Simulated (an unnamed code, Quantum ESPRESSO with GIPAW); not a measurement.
## KCSN: NMR parameters from first principles

The task is to compute the NMR parameters of KCSN site by site.

Program: Quantum ESPRESSO with GIPAW 8.0dev (patched build). Level of theory: DFT, PBEsol, plane-wave PAW (pslibrary 1.0.0 recipes), scalar-relativistic, GIPAW; a patched development version of the program. Results are calculated unless marked as measured.

### 1. Set-up

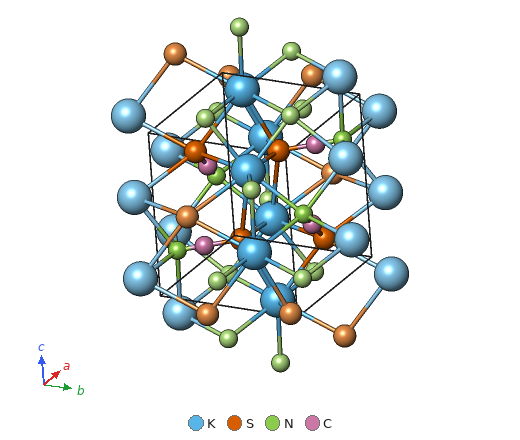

The cell as given, from a free direction (potassium blue, sulfur orange, nitrogen green, carbon pink). Some periodic images of atoms are drawn too.

The cell is an entry of the Crystallography Open Database; it need not be the form that is stable at ambient conditions.

This structure had its atoms relaxed beforehand (DFT, PBEsol, plane-wave PAW (pslibrary 1.0.0 recipes), Quantum ESPRESSO with GIPAW), starting from the database entry, since shieldings follow bond lengths closely.

### 2. The SCF step

The shielding is a linear response of the occupied states, which this run provides. It is converged far beyond what an energy needs, since the response uses the wavefunctions themselves. No empty states are asked for: the response is solved without them. The mesh has a spacing of 0.32 Å⁻¹ at most. The PAW files were made with ld1.x from the pslibrary 1.0.0 recipes, with GIPAW reconstruction switched on.

File scf.in:

```
&control
  calculation = 'scf'
  prefix = 'x'
  outdir = './tmp/'
  pseudo_dir = './'
/
&system
  ibrav = 0
  nat = 16
  ntyp = 4
  ecutwfc = 55
  ecutrho = 340
  nbnd = 48
/
&electrons
  conv_thr = 1.0d-10
  mixing_beta = 0.7
  electron_maxstep = 100
/
ATOMIC_SPECIES
  K 39.098 K.pbesol-spn-kjpaw_psl.1.0.0-gipaw.UPF
  S 32.060 S.pbesol-n-kjpaw_psl.1.0.0-gipaw.UPF
  N 14.007 N.pbesol-n-kjpaw_psl.1.0.0-gipaw.UPF
  C 12.011 C.pbesol-n-kjpaw_psl.1.0.0-gipaw.UPF
CELL_PARAMETERS angstrom
  6.66000000 0.00000000 0.00000000
  0.00000000 6.63500000 0.00000000
  0.00000000 0.00000000 7.58000000
ATOMIC_POSITIONS crystal
  K 0.19484059 0.75000000 0.50000000
  K 0.80515941 0.25000000 0.00000000
  K 0.80515941 0.25000000 0.50000000
  K 0.19484059 0.75000000 -0.00000000
  S 0.59754958 0.89544781 0.25000000
  S 0.40245042 0.39544781 0.25000000
  S 0.59754958 0.60455219 0.75000000
  S 0.40245042 0.10455219 0.75000000
  N 0.88864254 0.58594492 0.25000000
  N 0.11135746 0.08594492 0.25000000
  N 0.88864254 0.91405508 0.75000000
  N 0.11135746 0.41405508 0.75000000
  C 0.76551110 0.71642568 0.25000000
  C 0.23448890 0.21642568 0.25000000
  C 0.76551110 0.78357432 0.75000000
  C 0.23448890 0.28357432 0.75000000
K_POINTS automatic
  3 3 3 0 0 0
```

The run is started by

```console
$ mpirun -np 4 pw.x -nk 4 -in scf.in > scf.out
```

The program printed:

```text
[...]
as large as its charge; the limit is 4.5
     Functions over the limit replaced by smooth ones with the moment of the charge, as mend_augmentation asks: 2
     This moves results (see INPUT_PW). Waves and levels in the save fit builds from 8.0dev_s219 on
     using ibrav=0 with symmetry is DISCOURAGED, use correct ibrav instead

     bravais-lattice index     =            0
     lattice parameter (alat)  =      12.5856  a.u.
     unit-cell volume          =    2260.3774 (a.u.)^3
     number of atoms/cell      =           16
     number of atomic types    =            4
     number of electrons       =        96.00
     number of Kohn-Sham states=           48
     kinetic-energy cutoff     =      55.0000  Ry
     charge density cutoff     =     340.0000  Ry
     scf convergence threshold =      1.0E-10
     mixing beta               =       0.7000
     number of iterations used =            8  plain     mixing
     Exchange-correlation= SLA-PW-PSX-PSC
                           (   1   4  10   8   0   0   0)
[...]
K                 9.00    39.09800     K ( 1.00)
     S                 6.00    32.06000     S ( 1.00)
     N                 5.00    14.00700     N ( 1.00)
     C                 4.00    12.01100     C ( 1.00)

      8 Sym. Ops., with inversion, found ( 6 have fractional translation)
[...]
number of k points=     8
[...]
Dense  grid:   239237 G-vectors     FFT dimensions: (  75,  80,  90)

     Smooth grid:   124515 G-vectors     FFT dimensions: (  60,  60,  72)

     Check: negative core charge=   -0.000005

     Initial potential from superposition of free atoms

     starting charge      95.9254, renormalised to      96.0000
     Starting wfcs are   80 randomized atomic wfcs

     Self-consistent Calculation

     iteration #  1     ecut=    55.00 Ry     beta= 0.70
     Davidson diagonalization with overlap
     ethr =  1.00E-02,  avg # of iterations =  2.0

     total energy              =    -888.46255928 Ry
     estimated scf accuracy    <       2.29348235 Ry

     iteration #  2     ecut=    55.00 Ry     beta= 0.70
     Davidson diagonalization with overlap
     ethr =  2.39E-03,  avg # of iterations =  5.4

     total energy              =    -888.56093529 Ry
     estimated scf accuracy    <       6.06007360 Ry

     iteration #  3     ecut=    55.00 Ry     beta= 0.70
     Davidson diagonalization with overlap
     ethr =  2.39E-03,  avg # of iterations =  4.0

     total energy              =    -889.55876979 Ry
     estimated scf accuracy    <       0.07012548 Ry

[...]
total energy              =    -889.59450301 Ry
[...]
iteration # 18     ecut=    55.00 Ry     beta= 0.70
     Davidson diagonalization with overlap
     ethr =  5.74E-13,  avg # of iterations =  2.0

     total energy              =    -889.59450301 Ry
     estimated scf accuracy    <          7.8E-10 Ry

     iteration # 19     ecut=    55.00 Ry     beta= 0.70
     Davidson diagonalization with overlap
     ethr =  5.74E-13,  avg # of iterations =  4.0

     End of self-consistent calculation
     [one-electron energies left out]

!    total energy              =    -889.59450301 Ry
     total all-electron energy =     -8739.624114 Ry
     estimated scf accuracy    <          7.7E-11 Ry

     The total energy is the sum of the following terms:
     one-electron contribution =    -147.66347750 Ry
     hartree contribution      =     111.47896662 Ry
     xc contribution           =    -105.13403620 Ry
     ewald contribution        =    -299.03993880 Ry
     one-center paw contrib.   =    -449.23601714 Ry

     convergence has been achieved in  19 iterations
[...]
JOB DONE.
```

Elapsed: 92 s, on 4 MPI ranks of Arm Neoverse V2, shared host; peak memory 1.9 GiB; 6.1 min of CPU time.

It converged in 19 cycles to an estimated accuracy of 8e-11 Ry, on 8 irreducible k-points.

### 3. Shieldings

The job finds the current that a weak uniform field induces (applied as a long wave, q_gipaw) and the field that this current makes at each nucleus. On atoms with p or d valence electrons much of the paramagnetic part arises close to the nucleus, where the PAW partial waves rebuild the true states. pawproj makes the reconstruction use the PAW data sets' own projectors.

File nmr.in:

```
&inputgipaw
  job = 'nmr'
  prefix = 'x'
  tmp_dir = './tmp/'
  restart_mode = 'from_scratch'
  verbosity = 'low'
  q_gipaw = 0.01
  spline_ps = .true.
  conv_threshold = 1.0d-11
  use_nmr_macroscopic_shape = .false.
  pawproj(1) = .true.
  pawproj(2) = .true.
  pawproj(3) = .true.
  pawproj(4) = .true.
/
```

The run is started by

```console
$ mpirun -np 4 gipaw.x -in nmr.in > nmr.out
```

The program printed:

```text
[banner, memory and clock lines left out]
[a note of our patched build left out]

     Parallelizing q-star over 1 images

     IMPORTANT: XC functional enforced from input :
     Exchange-correlation= PBESOL
                           (   1   4  10   8   0   0   0)
     Any further DFT definition will be discarded
     Please, verify this is what you really want

     In N.pbesol-n-kjpaw_psl.1.0.0-gipaw.UPF the largest augmentation function (projectors 1 and 4, L = 1) is 9.4 times
     as large as its charge; the limit is 4.5
     Functions over the limit replaced by smooth ones with the moment of the charge, as in the saved run: 2

     Check: negative core charge=   -0.000005
[...]
projs nearly linearly dependent: l=0  n1,n2= 1, 2  s=  0.99583929
[...]
alpha_pv=     57.0713 eV

     spline_ps is .false., expect some extrapolation errors

     q-space interpolation up to    66.00 Rydberg

     GIPAW job: nmr
     NMR macroscopic correction: no
[...]
Computing the magnetic susceptibility     isolve=0    ethr=  0.1000E-10
     Starting from scratch
     k-point #    1 of     8      pool #  1    cpu time:       2.2
[...]
End of magnetic susceptibility calculation

     f-sum rule (1st term):
           -99.8987          0.0000          0.0000
             0.0000        -99.9022          0.0000
             0.0000          0.0000        -99.8705

     f-sum rule (2nd term):
            -1.3286          0.0000          0.0000
             0.0000         -1.3272          0.0000
             0.0000          0.0000         -1.3569

     f-sum rule (should be  -101.2205):
          -101.2273          0.0000          0.0000
             0.0000       -101.2294          0.0000
             0.0000          0.0000       -101.2274

[... susceptibilities left out ...]
     Contributions to the NMR chemical shifts: -------------------------------

     Macroscopic shape contribution in ppm:                    0.00
             0.0000          0.0000          0.0000
             0.0000          0.0000          0.0000
             0.0000          0.0000          0.0000

     Core contribution in ppm:

     Atom  1  K   pos: (  0.194841  0.747185  0.569069)  core sigma:        1192.38
     Atom  2  K   pos: (  0.805159  0.249062  0.000000)  core sigma:        1192.38
     Atom  3  K   pos: (  0.805159  0.249062  0.569069)  core sigma:        1192.38
     Atom  4  K   pos: (  0.194841  0.747185  0.000000)  core sigma:        1192.38
     Atom  5  S   pos: (  0.597550  0.892087  0.284535)  core sigma:         978.84
     Atom  6  S   pos: (  0.402450  0.393963  0.284535)  core sigma:         978.84
     Atom  7  S   pos: (  0.597550  0.602283  0.853604)  core sigma:         978.84
     Atom  8  S   pos: (  0.402450  0.104160  0.853604)  core sigma:         978.84
     Atom  9  N   pos: (  0.888643  0.583745  0.284535)  core sigma:         235.22
     Atom 10  N   pos: (  0.111357  0.085622  0.284535)  core sigma:         235.22
     Atom 11  N   pos: (  0.888643  0.910624  0.853604)  core sigma:         235.22
     Atom 12  N   pos: (  0.111357  0.412501  0.853604)  core sigma:         235.22
     Atom 13  C   pos: (  0.765511  0.713736  0.284535)  core sigma:         199.99
     Atom 14  C   pos: (  0.234489  0.215613  0.284535)  core sigma:         199.99
     Atom 15  C   pos: (  0.765511  0.780633  0.853604)  core sigma:         199.99
     Atom 16  C   pos: (  0.234489  0.282510  0.853604)  core sigma:         199.99

     Bare contribution in ppm:

     Atom  1  K   pos: (  0.194841  0.747185  0.569069)  bare sigma:         119.27
[...]
Atom  2  K   pos: (  0.805159  0.249062  0.000000)  bare sigma:         119.27
[...]
Atom  3  K   pos: (  0.805159  0.249062  0.569069)  bare sigma:         119.27
[...]
Atom  4  K   pos: (  0.194841  0.747185  0.000000)  bare sigma:         119.27
[...]
Atom  5  S   pos: (  0.597550  0.892087  0.284535)  bare sigma:          41.00
[...]
Atom  6  S   pos: (  0.402450  0.393963  0.284535)  bare sigma:          41.00
[...]
Atom  7  S   pos: (  0.597550  0.602283  0.853604)  bare sigma:          41.00
[...]
Atom  8  S   pos: (  0.402450  0.104160  0.853604)  bare sigma:          41.00
[...]
Atom  9  N   pos: (  0.888643  0.583745  0.284535)  bare sigma:         -39.31
[...]
Atom 10  N   pos: (  0.111357  0.085622  0.284535)  bare sigma:         -39.31
[...]
Atom 11  N   pos: (  0.888643  0.910624  0.853604)  bare sigma:         -39.31
[...]
Atom 12  N   pos: (  0.111357  0.412501  0.853604)  bare sigma:         -39.31
[...]
Atom 13  C   pos: (  0.765511  0.713736  0.284535)  bare sigma:         -65.20
[...]
Atom 14  C   pos: (  0.234489  0.215613  0.284535)  bare sigma:         -65.20
[...]
Atom 15  C   pos: (  0.765511  0.780633  0.853604)  bare sigma:         -65.20
[...]
Atom 16  C   pos: (  0.234489  0.282510  0.853604)  bare sigma:         -65.20
[...]
Atom  1  K   pos: (  0.194841  0.747185  0.569069)  para_oo sigma:          -0.22
[...]
Atom  2  K   pos: (  0.805159  0.249062  0.000000)  para_oo sigma:          -0.22
[...]
Atom  3  K   pos: (  0.805159  0.249062  0.569069)  para_oo sigma:          -0.22
[...]
Atom  4  K   pos: (  0.194841  0.747185  0.000000)  para_oo sigma:          -0.22
[...]
Atom  5  S   pos: (  0.597550  0.892087  0.284535)  para_oo sigma:          -4.06
[...]
Atom  6  S   pos: (  0.402450  0.393963  0.284535)  para_oo sigma:          -4.06
[...]
Atom  7  S   pos: (  0.597550  0.602283  0.853604)  para_oo sigma:          -4.06
[...]
Atom  8  S   pos: (  0.402450  0.104160  0.853604)  para_oo sigma:          -4.06
[...]
Atom  9  N   pos: (  0.888643  0.583745  0.284535)  para_oo sigma:          -1.82
[...]
Atom 10  N   pos: (  0.111357  0.085622  0.284535)  para_oo sigma:          -1.82
[...]
Atom 11  N   pos: (  0.888643  0.910624  0.853604)  para_oo sigma:          -1.82
[...]
Atom 12  N   pos: (  0.111357  0.412501  0.853604)  para_oo sigma:          -1.82
[...]
Atom 13  C   pos: (  0.765511  0.713736  0.284535)  para_oo sigma:          -1.20
[...]
Atom 14  C   pos: (  0.234489  0.215613  0.284535)  para_oo sigma:          -1.20
[...]
Atom 15  C   pos: (  0.765511  0.780633  0.853604)  para_oo sigma:          -1.20
[...]
Atom 16  C   pos: (  0.234489  0.282510  0.853604)  para_oo sigma:          -1.20
[...]
Paramagnetic US L_R Q_R contribution in ppm:

     Atom  1  K   pos: (  0.194841  0.747185  0.569069)  para_lq sigma:         108.59
[...]
Atom  2  K   pos: (  0.805159  0.249062  0.000000)  para_lq sigma:         108.59
[...]
Atom  3  K   pos: (  0.805159  0.249062  0.569069)  para_lq sigma:         108.59
[...]
Atom  4  K   pos: (  0.194841  0.747185  0.000000)  para_lq sigma:         108.59
[...]
Atom  5  S   pos: (  0.597550  0.892087  0.284535)  para_lq sigma:         113.61
[...]
Atom  6  S   pos: (  0.402450  0.393963  0.284535)  para_lq sigma:         113.61
[...]
Atom  7  S   pos: (  0.597550  0.602283  0.853604)  para_lq sigma:         113.61
[...]
Atom  8  S   pos: (  0.402450  0.104160  0.853604)  para_lq sigma:         113.61
[...]
Atom  9  N   pos: (  0.888643  0.583745  0.284535)  para_lq sigma:         -54.08
[...]
Atom 10  N   pos: (  0.111357  0.085622  0.284535)  para_lq sigma:         -54.08
[...]
Atom 11  N   pos: (  0.888643  0.910624  0.853604)  para_lq sigma:         -54.08
[...]
Atom 12  N   pos: (  0.111357  0.412501  0.853604)  para_lq sigma:         -54.08
[...]
Atom 13  C   pos: (  0.765511  0.713736  0.284535)  para_lq sigma:         -24.64
[...]
Atom 14  C   pos: (  0.234489  0.215613  0.284535)  para_lq sigma:         -24.64
[...]
Atom 15  C   pos: (  0.765511  0.780633  0.853604)  para_lq sigma:         -24.64
[...]
Atom 16  C   pos: (  0.234489  0.282510  0.853604)  para_lq sigma:         -24.64
[...]
Total NMR chemical shifts in ppm: ---------------------------------------
     (adopting the Simpson convention for anisotropy and asymmetry)-----------

     Atom  1  K   pos: (  0.194841  0.747185  0.569069)  Total sigma:        1181.36
          1167.6349          0.0000         -0.0000
             0.0000       1174.5758          0.9992
             0.0000          3.6708       1201.8610

     K       1    anisotropy:     31.05    eta:    0.3257
[...]
Atom  2  K   pos: (  0.805159  0.249062  0.000000)  Total sigma:        1181.36
[... its tensor is left out ...]
     Atom  3  K   pos: (  0.805159  0.249062  0.569069)  Total sigma:        1181.36
[... its tensor is left out ...]
     Atom  4  K   pos: (  0.194841  0.747185  0.000000)  Total sigma:        1181.36
[... its tensor is left out ...]
     Atom  5  S   pos: (  0.597550  0.892087  0.284535)  Total sigma:         659.99
           707.5927       -163.5203         -0.0000
          -176.3002        745.9743         -0.0000
            -0.0000         -0.0000        526.4134

     S       5    anisotropy:    356.67    eta:    0.1236
[...]
Atom  6  S   pos: (  0.402450  0.393963  0.284535)  Total sigma:         659.99
[... its tensor is left out ...]
     Atom  7  S   pos: (  0.597550  0.602283  0.853604)  Total sigma:         659.99
[... its tensor is left out ...]
     Atom  8  S   pos: (  0.402450  0.104160  0.853604)  Total sigma:         659.99
[... its tensor is left out ...]
     Atom  9  N   pos: (  0.888643  0.583745  0.284535)  Total sigma:           2.02
            65.6143       -211.0833          0.0000
          -209.7401         89.3087          0.0000
             0.0000          0.0000       -148.8762

     N       9    anisotropy:    429.29    eta:    0.0545
[...]
Atom 10  N   pos: (  0.111357  0.085622  0.284535)  Total sigma:           2.02
[... its tensor is left out ...]
     Atom 11  N   pos: (  0.888643  0.910624  0.853604)  Total sigma:           2.02
[... its tensor is left out ...]
     Atom 12  N   pos: (  0.111357  0.412501  0.853604)  Total sigma:           2.02
[... its tensor is left out ...]
     Atom 13  C   pos: (  0.765511  0.713736  0.284535)  Total sigma:          16.69
            68.6402       -180.3888         -0.0000
          -180.8676         88.1929          0.0000
            -0.0000          0.0000       -106.7520

     C      13    anisotropy:    363.92    eta:    0.0176
[...]
Atom 14  C   pos: (  0.234489  0.215613  0.284535)  Total sigma:          16.69
[... its tensor is left out ...]
     Atom 15  C   pos: (  0.765511  0.780633  0.853604)  Total sigma:          16.69
[... its tensor is left out ...]
     Atom 16  C   pos: (  0.234489  0.282510  0.853604)  Total sigma:          16.69
[... its tensor is left out ...]
```

Elapsed: 14 min, on 4 MPI ranks; peak memory 1 GiB.

The f-sum rule is met to 0.0089 of 101.2 (0.009 %). Converged shieldings require that this miss be small, but a small miss does not prove them. This build smooths some augmentation functions of the files as it reads them, which, it says, moves results; by how much was not measured here.

From the symmetric part of each tensor, with principal values σ11 ≤ σ22 ≤ σ33: σ_iso is their mean, the span is σ33 − σ11 and the skew 3(σ_iso − σ22)/span. (gipaw.x prints an anisotropy in another convention.)

```csv
site,atom no.,atoms in cell,σ_iso (ppm),span (ppm),skew
K,1,4,1181.4,34.4,0.61
S,5,4,660.0,371.4,0.84
N,9,4,2.0,437.1,0.93
C,13,4,16.7,366.1,0.98
```

The macroscopic shape term is switched off. For a spherical sample the valence susceptibility of this run would add about 9 ppm to every site, a rough estimate, since the susceptibility converges slowly and lacks part of the PAW terms. Differences within the crystal don't depend on it, but shieldings of different compounds can't be compared to better than a few ppm without it.

In this run the largest span is that of N (site symmetry m), with principal values -148.9, -133.3 and 288.2 ppm. On S the most shielded direction lies along its short bond to C: a field along the bond can't mix the bonding orbital with those across it, so the paramagnetic term is smallest there. On N the most shielded direction lies along its short bond to C: a field along the bond can't mix the bonding orbital with those across it, so the paramagnetic term is smallest there.

How the isotropic values are made up (ppm). The core part is that of the free atom's core; bare is the current of the smooth valence states; the last two are what the PAW spheres add to the diamagnetic and the paramagnetic current:

```csv
site,core,bare,"reconstruction, dia","reconstruction, para"
K,1192.4,119.3,-3.5,-126.8
S,978.8,41.0,-5.4,-354.4
N,235.2,-39.3,6.1,-200.0
C,200.0,-65.2,4.6,-122.7
```

(Continued in part 2 of 2.)

[Banner, clock, file and message-heading lines were taken out of the pw.x and gipaw.x logs.]

[Logs are printed without paths, hosts, clocks, repeated set-up lines and the standing remarks that a program may print on its own settings, such as how far it seeks lower states.]

[Hosts, paths, dates, database ids (printed as entryN), source tags and the programs' standing remarks are cut or masked in the printed files.]

[Where no reference line passes its bar on scatter, no shift is given, so a measured shift of this compound may stand uncompared.]
